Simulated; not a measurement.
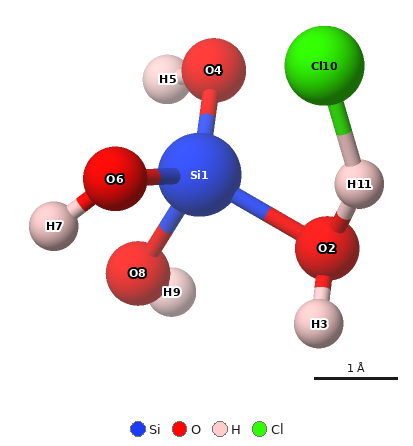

*The structure as given in the input (ball-and-stick view, seen at a tilt; atoms are numbered from 1 in the order of the input).*

Bond lengths as drawn: Cl–H 1.60 Å, H–O 0.96 to 1.15 Å and O–Si 1.65 to 1.80 Å.

## Molecular dynamics, with input and output: SiH5ClO4 (part 1 of 3)

The run: molecular dynamics of SiH5ClO4. Method and program: RKS PBE0-D4/def2-SVP.

It belongs to a series of runs on one base structure; here: dynamics from the highest image of the converged band. Figures and captions count atoms from 1; the log counts them from 0 in places.

**Input file**
```yaml
crystal:
  periodic: [false, false, false]
  atoms:
    - { symbol: Si, position_ang: [0.080458, 0.162402, 0.091095] }
    - { symbol: O, position_ang: [-0.058893, 0.079195, 1.884947] }
    - { symbol: H, position_ang: [-0.967129, 0.006818, 2.212592] }
    - { symbol: O, position_ang: [1.578426, -0.295592, -0.415841] }
    - { symbol: H, position_ang: [1.528739, -1.07682, -0.978607] }
    - { symbol: O, position_ang: [-0.878366, 1.281776, -0.639899] }
    - { symbol: H, position_ang: [-1.598811, 0.83195, -1.099834] }
    - { symbol: O, position_ang: [-0.889093, -1.186556, -0.201271] }
    - { symbol: H, position_ang: [-0.588458, -2.030017, 0.147638] }
    - { symbol: Cl, position_ang: [1.265391, 2.149873, 1.102537] }
    - { symbol: H, position_ang: [0.476936, 1.090071, 2.006842] }
basis:
  gaussian: { orbitals: def2-SVP }
hamiltonian:
  xc: pbe0
  dispersion: d4
md:
  timestep: 0.5
  n_steps: 200
  ensemble: nve
  temperature: 300.0
  initial_velocities: maxwell_boltzmann
  seed: 5744
```

Machine: 4 threads of Arm Neoverse V1, 24 GiB of memory available, shared host.

Run as:
```bash
dft run input.yaml --threads 4 --pin off --max-ram 5120MiB --backend cpu --events-out ev --progress --plain --runs-dir out
```

**Log**
```
Engine: dft, aarch64-unknown-linux-gnu
Functional definition: PBE0
  parameter a = 0.25
  parameter kappa = 0.804
  parameter beta = 0.06672455060314922
  exchange = (1 - a)*pbe_x(kappa = kappa, mu = beta*pi^2/3) + a*exact_x
  correlation = pbe_c(beta = beta)
1175 factors; integrals over basis functions are off by at most 4.1e-4 eV
mean field evaluation 1: about -28634.2558 eV, gradient 8.1e1 eV
mean field evaluation 2: about -28625.4959 eV, gradient 1.1e2 eV
mean field evaluation 4: about -28645.2951 eV, gradient 2.5e0 eV
mean field evaluation 8: about -28645.3061 eV, gradient 3.7e-2 eV
mean field -28645.30612765 eV, -1052.6955837054 hartree, gradient 3.2e-5 eV, S^2 0.000000; 0 other end points of the search recorded, 0 dependent functions left out
the calculation of the forces begins
reference -28645.30615066 eV, -1052.6955845510 hartree; 34, 34 occupied and 83, 83 virtual orbitals, 1175 factors
md step     0: t =     0.00 fs  T =   300.0 K  F+E_penalty+E_count = -28645.53476046 eV  E_kin = 0.349002 eV  conserved = -28645.18575846 eV  (24 SCF iters)
these checks for a lower state are left out or cut short: starts, cluster_reference, orbital_swaps, neighbouring_geometries, increment
1175 factors; integrals over basis functions are off by at most 4.0e-4 eV
mean field evaluation 16: about -28645.2887 eV, gradient 1.6e0 eV
mean field -28645.29315611 eV, -1052.6951070099 hartree, gradient 5.4e-5 eV, S^2 0.000000; 0 other end points of the search recorded, 0 dependent functions left out
the calculation of the forces begins
reference -28645.29317906 eV, -1052.6951078535 hartree; 34, 34 occupied and 83, 83 virtual orbitals, 1175 factors
md step     1: t =     0.50 fs  T =   289.2 K  F+E_penalty+E_count = -28645.52185120 eV  E_kin = 0.336443 eV  conserved = -28645.18540827 eV  (25 SCF iters)
[... from here on the SCF iterations and repeated set-up lines of each step are left out, up to the last step ...]
md step     2: t =     1.00 fs  T =   261.7 K  F+E_penalty+E_count = -28645.48886572 eV  E_kin = 0.304431 eV  conserved = -28645.18443514 eV  (25 SCF iters)
md step     3: t =     1.50 fs  T =   230.0 K  F+E_penalty+E_count = -28645.45093221 eV  E_kin = 0.267591 eV  conserved = -28645.18334092 eV  (26 SCF iters)
md step     4: t =     2.00 fs  T =   208.1 K  F+E_penalty+E_count = -28645.42483334 eV  E_kin = 0.242052 eV  conserved = -28645.18278160 eV  (26 SCF iters)
md step     5: t =     2.50 fs  T =   202.9 K  F+E_penalty+E_count = -28645.41913008 eV  E_kin = 0.236046 eV  conserved = -28645.18308366 eV  (26 SCF iters)
md step     6: t =     3.00 fs  T =   210.9 K  F+E_penalty+E_count = -28645.42929557 eV  E_kin = 0.245318 eV  conserved = -28645.18397733 eV  (26 SCF iters)
md step     7: t =     3.50 fs  T =   220.7 K  F+E_penalty+E_count = -28645.44161595 eV  E_kin = 0.256740 eV  conserved = -28645.18487563 eV  (25 SCF iters)
md step     8: t =     4.00 fs  T =   220.6 K  F+E_penalty+E_count = -28645.44199493 eV  E_kin = 0.256666 eV  conserved = -28645.18532887 eV  (24 SCF iters)
md step     9: t =     4.50 fs  T =   204.5 K  F+E_penalty+E_count = -28645.42308500 eV  E_kin = 0.237895 eV  conserved = -28645.18519003 eV  (24 SCF iters)
md step    10: t =     5.00 fs  T =   173.9 K  F+E_penalty+E_count = -28645.38689860 eV  E_kin = 0.202356 eV  conserved = -28645.18454236 eV  (24 SCF iters)
md step    11: t =     5.50 fs  T =   137.5 K  F+E_penalty+E_count = -28645.34357844 eV  E_kin = 0.159942 eV  conserved = -28645.18363614 eV  (25 SCF iters)
md step    12: t =     6.00 fs  T =   107.0 K  F+E_penalty+E_count = -28645.30730391 eV  E_kin = 0.124442 eV  conserved = -28645.18286223 eV  (26 SCF iters)
md step    13: t =     6.50 fs  T =    92.4 K  F+E_penalty+E_count = -28645.29007913 eV  E_kin = 0.107460 eV  conserved = -28645.18261881 eV  (23 SCF iters)
md step    14: t =     7.00 fs  T =    96.7 K  F+E_penalty+E_count = -28645.29561600 eV  E_kin = 0.112545 eV  conserved = -28645.18307110 eV  (25 SCF iters)
md step    15: t =     7.50 fs  T =   114.2 K  F+E_penalty+E_count = -28645.31689695 eV  E_kin = 0.132889 eV  conserved = -28645.18400751 eV  (26 SCF iters)
md step    16: t =     8.00 fs  T =   132.8 K  F+E_penalty+E_count = -28645.33946960 eV  E_kin = 0.154519 eV  conserved = -28645.18495074 eV  (26 SCF iters)
md step    17: t =     8.50 fs  T =   140.5 K  F+E_penalty+E_count = -28645.34882495 eV  E_kin = 0.163408 eV  conserved = -28645.18541685 eV  (25 SCF iters)
md step    18: t =     9.00 fs  T =   131.3 K  F+E_penalty+E_count = -28645.33793793 eV  E_kin = 0.152801 eV  conserved = -28645.18513685 eV  (24 SCF iters)
md step    19: t =     9.50 fs  T =   109.3 K  F+E_penalty+E_count = -28645.31138862 eV  E_kin = 0.127184 eV  conserved = -28645.18420467 eV  (26 SCF iters)
md step    20: t =    10.00 fs  T =    86.4 K  F+E_penalty+E_count = -28645.28368650 eV  E_kin = 0.100562 eV  conserved = -28645.18312499 eV  (26 SCF iters)
md step    21: t =    10.50 fs  T =    76.3 K  F+E_penalty+E_count = -28645.27138985 eV  E_kin = 0.088814 eV  conserved = -28645.18257563 eV  (26 SCF iters)
md step    22: t =    11.00 fs  T =    86.0 K  F+E_penalty+E_count = -28645.28290369 eV  E_kin = 0.100005 eV  conserved = -28645.18289906 eV  (26 SCF iters)
md step    23: t =    11.50 fs  T =   111.4 K  F+E_penalty+E_count = -28645.31336553 eV  E_kin = 0.129543 eV  conserved = -28645.18382210 eV  (25 SCF iters)
md step    24: t =    12.00 fs  T =   140.8 K  F+E_penalty+E_count = -28645.34857159 eV  E_kin = 0.163821 eV  conserved = -28645.18475075 eV  (25 SCF iters)
md step    25: t =    12.50 fs  T =   162.1 K  F+E_penalty+E_count = -28645.37387188 eV  E_kin = 0.188630 eV  conserved = -28645.18524224 eV  (25 SCF iters)
md step    26: t =    13.00 fs  T =   168.5 K  F+E_penalty+E_count = -28645.38120720 eV  E_kin = 0.196041 eV  conserved = -28645.18516615 eV  (26 SCF iters)
md step    27: t =    13.50 fs  T =   160.7 K  F+E_penalty+E_count = -28645.37150492 eV  E_kin = 0.186895 eV  conserved = -28645.18461020 eV  (26 SCF iters)
md step    28: t =    14.00 fs  T =   145.8 K  F+E_penalty+E_count = -28645.35341757 eV  E_kin = 0.169616 eV  conserved = -28645.18380149 eV  (26 SCF iters)
md step    29: t =    14.50 fs  T =   134.5 K  F+E_penalty+E_count = -28645.33960214 eV  E_kin = 0.156516 eV  conserved = -28645.18308662 eV  (26 SCF iters)
md step    30: t =    15.00 fs  T =   136.1 K  F+E_penalty+E_count = -28645.34115845 eV  E_kin = 0.158323 eV  conserved = -28645.18283579 eV  (26 SCF iters)
md step    31: t =    15.50 fs  T =   153.6 K  F+E_penalty+E_count = -28645.36190688 eV  E_kin = 0.178671 eV  conserved = -28645.18323570 eV  (25 SCF iters)
md step    32: t =    16.00 fs  T =   181.8 K  F+E_penalty+E_count = -28645.39562525 eV  E_kin = 0.211493 eV  conserved = -28645.18413200 eV  (25 SCF iters)
md step    33: t =    16.50 fs  T =   209.2 K  F+E_penalty+E_count = -28645.42849884 eV  E_kin = 0.243409 eV  conserved = -28645.18508964 eV  (25 SCF iters)
md step    34: t =    17.00 fs  T =   223.7 K  F+E_penalty+E_count = -28645.44586611 eV  E_kin = 0.260246 eV  conserved = -28645.18562024 eV  (24 SCF iters)
md step    35: t =    17.50 fs  T =   218.7 K  F+E_penalty+E_count = -28645.43979370 eV  E_kin = 0.254375 eV  conserved = -28645.18541900 eV  (24 SCF iters)
md step    36: t =    18.00 fs  T =   197.0 K  F+E_penalty+E_count = -28645.41372247 eV  E_kin = 0.229184 eV  conserved = -28645.18453827 eV  (24 SCF iters)
md step    37: t =    18.50 fs  T =   170.2 K  F+E_penalty+E_count = -28645.38144641 eV  E_kin = 0.198001 eV  conserved = -28645.18344509 eV  (25 SCF iters)
md step    38: t =    19.00 fs  T =   152.2 K  F+E_penalty+E_count = -28645.35980987 eV  E_kin = 0.177010 eV  conserved = -28645.18279954 eV  (24 SCF iters)
md step    39: t =    19.50 fs  T =   151.1 K  F+E_penalty+E_count = -28645.35875337 eV  E_kin = 0.175785 eV  conserved = -28645.18296803 eV  (24 SCF iters)
md step    40: t =    20.00 fs  T =   165.1 K  F+E_penalty+E_count = -28645.37581218 eV  E_kin = 0.192072 eV  conserved = -28645.18374027 eV  (25 SCF iters)
md step    41: t =    20.50 fs  T =   184.4 K  F+E_penalty+E_count = -28645.39910009 eV  E_kin = 0.214518 eV  conserved = -28645.18458214 eV  (25 SCF iters)
md step    42: t =    21.00 fs  T =   197.9 K  F+E_penalty+E_count = -28645.41528937 eV  E_kin = 0.230212 eV  conserved = -28645.18507700 eV  (26 SCF iters)
md step    43: t =    21.50 fs  T =   198.7 K  F+E_penalty+E_count = -28645.41623913 eV  E_kin = 0.231156 eV  conserved = -28645.18508323 eV  (25 SCF iters)
md step    44: t =    22.00 fs  T =   186.5 K  F+E_penalty+E_count = -28645.40155814 eV  E_kin = 0.216907 eV  conserved = -28645.18465064 eV  (26 SCF iters)
md step    45: t =    22.50 fs  T =   166.8 K  F+E_penalty+E_count = -28645.37794649 eV  E_kin = 0.193996 eV  conserved = -28645.18395010 eV  (25 SCF iters)
md step    46: t =    23.00 fs  T =   148.8 K  F+E_penalty+E_count = -28645.35636117 eV  E_kin = 0.173091 eV  conserved = -28645.18327024 eV  (26 SCF iters)
md step    47: t =    23.50 fs  T =   141.3 K  F+E_penalty+E_count = -28645.34734309 eV  E_kin = 0.164390 eV  conserved = -28645.18295295 eV  (26 SCF iters)
md step    48: t =    24.00 fs  T =   148.3 K  F+E_penalty+E_count = -28645.35571260 eV  E_kin = 0.172500 eV  conserved = -28645.18321274 eV  (26 SCF iters)
md step    49: t =    24.50 fs  T =   166.3 K  F+E_penalty+E_count = -28645.37738894 eV  E_kin = 0.193424 eV  conserved = -28645.18396492 eV  (25 SCF iters)
md step    50: t =    25.00 fs  T =   185.6 K  F+E_penalty+E_count = -28645.40079872 eV  E_kin = 0.215962 eV  conserved = -28645.18483711 eV  (25 SCF iters)
md step    51: t =    25.50 fs  T =   195.4 K  F+E_penalty+E_count = -28645.41265088 eV  E_kin = 0.227287 eV  conserved = -28645.18536379 eV  (24 SCF iters)
md step    52: t =    26.00 fs  T =   189.0 K  F+E_penalty+E_count = -28645.40513606 eV  E_kin = 0.219916 eV  conserved = -28645.18522036 eV  (24 SCF iters)
md step    53: t =    26.50 fs  T =   168.9 K  F+E_penalty+E_count = -28645.38085803 eV  E_kin = 0.196447 eV  conserved = -28645.18441134 eV  (25 SCF iters)
md step    54: t =    27.00 fs  T =   145.4 K  F+E_penalty+E_count = -28645.35255301 eV  E_kin = 0.169202 eV  conserved = -28645.18335139 eV  (25 SCF iters)
md step    55: t =    27.50 fs  T =   132.3 K  F+E_penalty+E_count = -28645.33655831 eV  E_kin = 0.153865 eV  conserved = -28645.18269351 eV  (25 SCF iters)
md step    56: t =    28.00 fs  T =   137.6 K  F+E_penalty+E_count = -28645.34294806 eV  E_kin = 0.160085 eV  conserved = -28645.18286272 eV  (25 SCF iters)
md step    57: t =    28.50 fs  T =   159.5 K  F+E_penalty+E_count = -28645.36920374 eV  E_kin = 0.185496 eV  conserved = -28645.18370753 eV  (26 SCF iters)
md step    58: t =    29.00 fs  T =   187.1 K  F+E_penalty+E_count = -28645.40236886 eV  E_kin = 0.217690 eV  conserved = -28645.18467843 eV  (25 SCF iters)
md step    59: t =    29.50 fs  T =   208.0 K  F+E_penalty+E_count = -28645.42722985 eV  E_kin = 0.241943 eV  conserved = -28645.18528670 eV  (26 SCF iters)
md step    60: t =    30.00 fs  T =   213.7 K  F+E_penalty+E_count = -28645.43396029 eV  E_kin = 0.248624 eV  conserved = -28645.18533622 eV  (27 SCF iters)
md step    61: t =    30.50 fs  T =   203.4 K  F+E_penalty+E_count = -28645.42151392 eV  E_kin = 0.236642 eV  conserved = -28645.18487148 eV  (24 SCF iters)
md step    62: t =    31.00 fs  T =   183.1 K  F+E_penalty+E_count = -28645.39711110 eV  E_kin = 0.213026 eV  conserved = -28645.18408513 eV  (26 SCF iters)
md step    63: t =    31.50 fs  T =   163.2 K  F+E_penalty+E_count = -28645.37311883 eV  E_kin = 0.189834 eV  conserved = -28645.18328517 eV  (26 SCF iters)
md step    64: t =    32.00 fs  T =   154.1 K  F+E_penalty+E_count = -28645.36206740 eV  E_kin = 0.179238 eV  conserved = -28645.18282951 eV  (25 SCF iters)
md step    65: t =    32.50 fs  T =   161.6 K  F+E_penalty+E_count = -28645.37101460 eV  E_kin = 0.188043 eV  conserved = -28645.18297183 eV  (26 SCF iters)
md step    66: t =    33.00 fs  T =   184.0 K  F+E_penalty+E_count = -28645.39769292 eV  E_kin = 0.214002 eV  conserved = -28645.18369055 eV  (25 SCF iters)
md step    67: t =    33.50 fs  T =   211.7 K  F+E_penalty+E_count = -28645.43094983 eV  E_kin = 0.246295 eV  conserved = -28645.18465478 eV  (25 SCF iters)
md step    68: t =    34.00 fs  T =   232.6 K  F+E_penalty+E_count = -28645.45592216 eV  E_kin = 0.270545 eV  conserved = -28645.18537711 eV  (26 SCF iters)
md step    69: t =    34.50 fs  T =   237.4 K  F+E_penalty+E_count = -28645.46158839 eV  E_kin = 0.276131 eV  conserved = -28645.18545751 eV  (26 SCF iters)
md step    70: t =    35.00 fs  T =   225.3 K  F+E_penalty+E_count = -28645.44690180 eV  E_kin = 0.262098 eV  conserved = -28645.18480389 eV  (25 SCF iters)
md step    71: t =    35.50 fs  T =   204.8 K  F+E_penalty+E_count = -28645.42205127 eV  E_kin = 0.238301 eV  conserved = -28645.18374981 eV  (26 SCF iters)
md step    72: t =    36.00 fs  T =   189.3 K  F+E_penalty+E_count = -28645.40317308 eV  E_kin = 0.220236 eV  conserved = -28645.18293756 eV  (26 SCF iters)
md step    73: t =    36.50 fs  T =   188.9 K  F+E_penalty+E_count = -28645.40262565 eV  E_kin = 0.219746 eV  conserved = -28645.18287949 eV  (25 SCF iters)
md step    74: t =    37.00 fs  T =   204.4 K  F+E_penalty+E_count = -28645.42136789 eV  E_kin = 0.237827 eV  conserved = -28645.18354056 eV  (26 SCF iters)
md step    75: t =    37.50 fs  T =   227.8 K  F+E_penalty+E_count = -28645.44937188 eV  E_kin = 0.264952 eV  conserved = -28645.18441954 eV  (24 SCF iters)
md step    76: t =    38.00 fs  T =   247.6 K  F+E_penalty+E_count = -28645.47299092 eV  E_kin = 0.287987 eV  conserved = -28645.18500353 eV  (24 SCF iters)
md step    77: t =    38.50 fs  T =   256.0 K  F+E_penalty+E_count = -28645.48285520 eV  E_kin = 0.297790 eV  conserved = -28645.18506522 eV  (24 SCF iters)
md step    78: t =    39.00 fs  T =   251.9 K  F+E_penalty+E_count = -28645.47768792 eV  E_kin = 0.293038 eV  conserved = -28645.18464943 eV  (24 SCF iters)
md step    79: t =    39.50 fs  T =   240.6 K  F+E_penalty+E_count = -28645.46381962 eV  E_kin = 0.279857 eV  conserved = -28645.18396243 eV  (24 SCF iters)
md step    80: t =    40.00 fs  T =   230.9 K  F+E_penalty+E_count = -28645.45194226 eV  E_kin = 0.268644 eV  conserved = -28645.18329814 eV  (26 SCF iters)
md step    81: t =    40.50 fs  T =   231.6 K  F+E_penalty+E_count = -28645.45239578 eV  E_kin = 0.269434 eV  conserved = -28645.18296216 eV  (25 SCF iters)
md step    82: t =    41.00 fs  T =   246.9 K  F+E_penalty+E_count = -28645.47034106 eV  E_kin = 0.287187 eV  conserved = -28645.18315415 eV  (27 SCF iters)
md step    83: t =    41.50 fs  T =   274.1 K  F+E_penalty+E_count = -28645.50272446 eV  E_kin = 0.318878 eV  conserved = -28645.18384599 eV  (25 SCF iters)
md step    84: t =    42.00 fs  T =   304.4 K  F+E_penalty+E_count = -28645.53884427 eV  E_kin = 0.354094 eV  conserved = -28645.18474994 eV  (24 SCF iters)
md step    85: t =    42.50 fs  T =   326.2 K  F+E_penalty+E_count = -28645.56490819 eV  E_kin = 0.379483 eV  conserved = -28645.18542565 eV  (25 SCF iters)
md step    86: t =    43.00 fs  T =   331.3 K  F+E_penalty+E_count = -28645.57086621 eV  E_kin = 0.385381 eV  conserved = -28645.18548535 eV  (24 SCF iters)
md step    87: t =    43.50 fs  T =   319.3 K  F+E_penalty+E_count = -28645.55630878 eV  E_kin = 0.371497 eV  conserved = -28645.18481221 eV  (24 SCF iters)
md step    88: t =    44.00 fs  T =   299.4 K  F+E_penalty+E_count = -28645.53202441 eV  E_kin = 0.348313 eV  conserved = -28645.18371164 eV  (24 SCF iters)
md step    89: t =    44.50 fs  T =   285.6 K  F+E_penalty+E_count = -28645.51508009 eV  E_kin = 0.332243 eV  conserved = -28645.18283675 eV  (24 SCF iters)
md step    90: t =    45.00 fs  T =   288.9 K  F+E_penalty+E_count = -28645.51888780 eV  E_kin = 0.336120 eV  conserved = -28645.18276772 eV  (25 SCF iters)
```

The PBE0-D4/def2-SVP dynamics run behind this (11 atoms in its input) needed 6.1 min of wall time on 4 threads of Arm Neoverse V1. The machine was shared, so the time is rough. The program was a development build.
